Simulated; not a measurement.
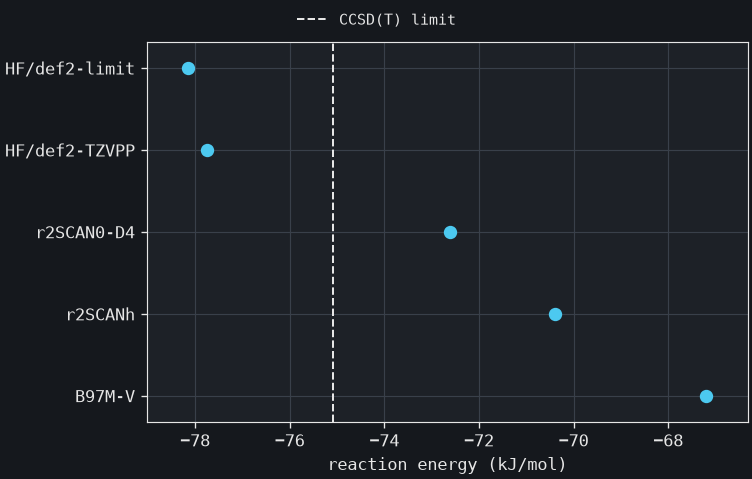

Electronic reaction energy of Si₂H₄OF₂ (O[Si](F)(F)[SiH3]) + GeH₄S ([SH][GeH3]) → GeSiH₆S ([SiH3][S][GeH3]) + SiH₂OF₂ (O[SiH](F)F) (SMILES in brackets) at several levels (functionals in def2-TZVPP unless a basis is named), isolated molecules at PBE0-D4 triple-zeta geometries, minima by their frequencies, no zero-point or thermal terms. The line is frozen-core CCSD(T) at the basis limit (MP2 extrapolated from triple and quadruple zeta, plus CCSD(T) less MP2 in a smaller set). No dispersion term is added to r2SCANh.

### Which level comes closest to the line (CCSD(T) limit), and which misses most?

Closest r2SCAN0-D4 (−72.6 kJ/mol), against −75.1 kJ/mol; farthest B97M-V (−67.2 kJ/mol).

### What range do the values span, the line included?

From −78.1 kJ/mol (HF/def2-limit) to −67.2 kJ/mol (B97M-V).

Note: no scalar relativity up to krypton; outer-core shells are correlated without core-valence functions, which makes the correlated values less sure.
